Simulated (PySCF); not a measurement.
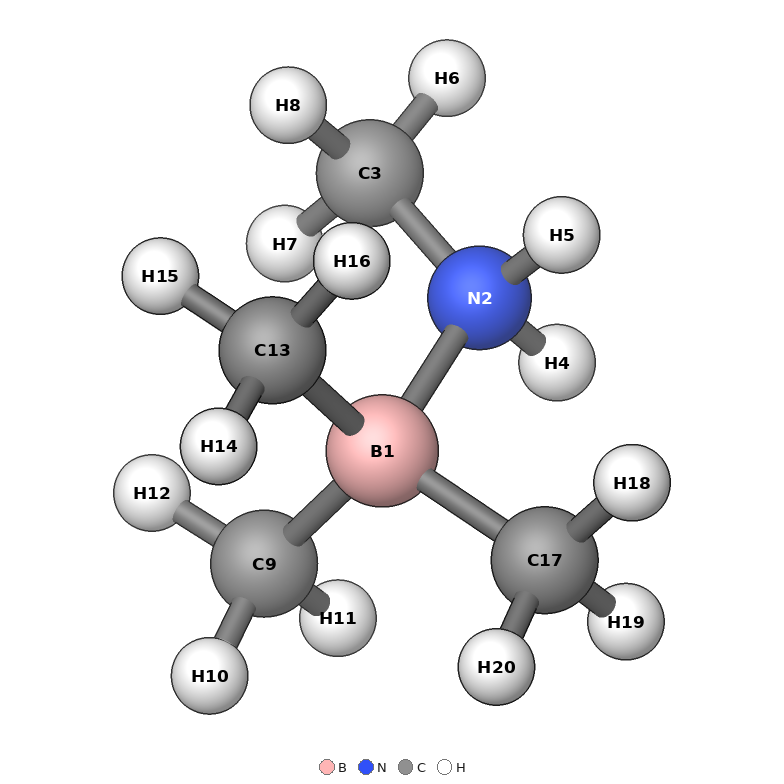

The computed structure is the end point of a PBE0-D3(BJ)/def2-SVP optimisation. No frequency run is at hand to confirm it as a minimum. Level of theory: B3LYP/pcJ-1 indirect spin-spin coupling, non-relativistic, gas phase (PySCF 2.14.0). Isotopes: 11B, 13C, 1H, 15N.

Give the spin–spin coupling constants of these pairs, with the number of bonds between them: B1/C17, B1/C9, N2/H5, B1/H16, B1/H15, B1/H20, N2/H7, N2/C17, N2/H8, N2/H20, N2/H14, N2/H18, N2/H16.

```
   pair  bonds apart  J (Hz)
B1, C17            1    50.1
 B1, C9            1    51.3
 N2, H5            1   −70.8
B1, H16            2    −4.6
B1, H15            2    −4.6
B1, H20            2    −3.3
 N2, H7            2    −0.6
N2, C17            2    −3.0
 N2, H8            2    −0.6
N2, H20            3    −8.0
N2, H14            3    −6.1
N2, H18            3    −1.1
N2, H16            3    −1.3
```

Cost: the B3LYP/pcJ-1 indirect spin-spin coupling run behind this (20 atoms in its input) took 95 s (wall time) on one thread of Intel Xeon Platinum 8259CL, with a peak memory of 1.2 GiB. The host was shared, so the time is rough.
